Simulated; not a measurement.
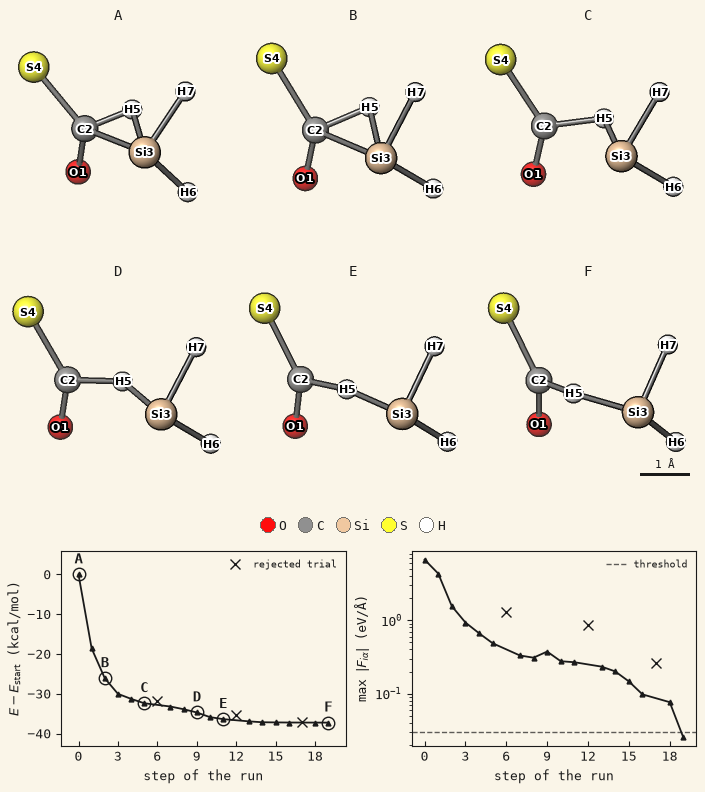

Frames of a relaxation of CH₃OSSi (charge −1), marked on the history of the run. The picture is a ball-and-stick view, seen at a tilt.



Level of theory: RKS PBE-D4/def2-SVPD.

Input file:
```yaml
crystal:
  periodic: [false, false, false]
  atoms:
    - {symbol: O, position_ang: [-1.410228, 0.350297, -0.582831]}
    - {symbol: C, position_ang: [-0.215581, -0.285795, -0.695641]}
    - {symbol: Si, position_ang: [1.188826, 0.415806, 0.389590]}
    - {symbol: S, position_ang: [-0.085794, -1.430312, -1.883683]}
    - {symbol: H, position_ang: [0.070099, -0.739589, 0.218722]}
    - {symbol: H, position_ang: [0.225169, 0.912732, 1.496495]}
    - {symbol: H, position_ang: [1.622996, -0.868712, 1.069382]}
basis:
  gaussian: {orbitals: def2-SVPD}
total_charge: -1
hamiltonian: {xc: pbe, dispersion: d4}
relax: {f_tol: 0.03, max_steps: 250}
```

Command:
```bash
dft run in.yaml --threads 2 --pin off --events-out ev --progress --plain --max-ram 4352MiB
```

> What happens along the run?

The atom that moves furthest after the best rigid fit is H5 (1.02 Å). Largest moves by element: H 1.02 Å, Si 0.56 Å, C 0.55 Å, S 0.40 Å, O 0.30 Å. Among the contacts that change: C2–Si3 1.908 → 2.988 Å, Si3–S4 3.194 → 3.984 Å, C2–H5 1.060 → 1.312 Å, O1–C2 1.358 → 1.213 Å. Among the angles between lasting bonds that change: C2–H5–Si3 88.4° → 161.2°, H5–Si3–H7 68.9° → 90.8°, O1–C2–S4 116.9° → 138.7°. Over 16 accepted moves (19 points after the start) the energy falls by 37.2 kcal/mol. The largest force component goes from 6.7 to 0.025 eV/Å. The line search rejected the trial steps at points 6, 12, 17 of the run, counted from 0. From step 0 to 2: O1 moves most (0.26 Å), energy −26.1 kcal/mol. From step 2 to 5: H5 moves most (0.26 Å), energy −6.28 kcal/mol. From step 5 to 9: H5 moves most (0.34 Å), energy −2.32 kcal/mol. From step 9 to 11: H5 moves most (0.39 Å), energy −1.67 kcal/mol. From step 11 to 19: H5 moves most (0.27 Å), energy −0.88 kcal/mol.

```tsv
step	E − E(0), kcal/mol	largest force component, eV/Å	note
0	0.00	6.7389	
1	-18.60	4.3539	
2	-26.10	1.5592	
3	-30.01	0.9337	
4	-31.27	0.6662	
5	-32.38	0.4862	
6	-31.86	1.2790	rejected
7	-33.21	0.3310	
8	-33.88	0.3089	
9	-34.70	0.3744	
10	-35.86	0.2763	
11	-36.37	0.2678	
12	-35.45	0.8661	rejected
13	-36.94	0.2331	
14	-37.16	0.2005	
15	-37.20	0.1466	
16	-37.22	0.0975	
17	-37.18	0.2641	rejected
18	-37.24	0.0763	
19	-37.25	0.0252
```

Time and hardware: the run behind this (7 atoms in its input) took 43 s on 2 threads of Arm Neoverse V2. The host was shared, so the time is rough. The program was a development build.
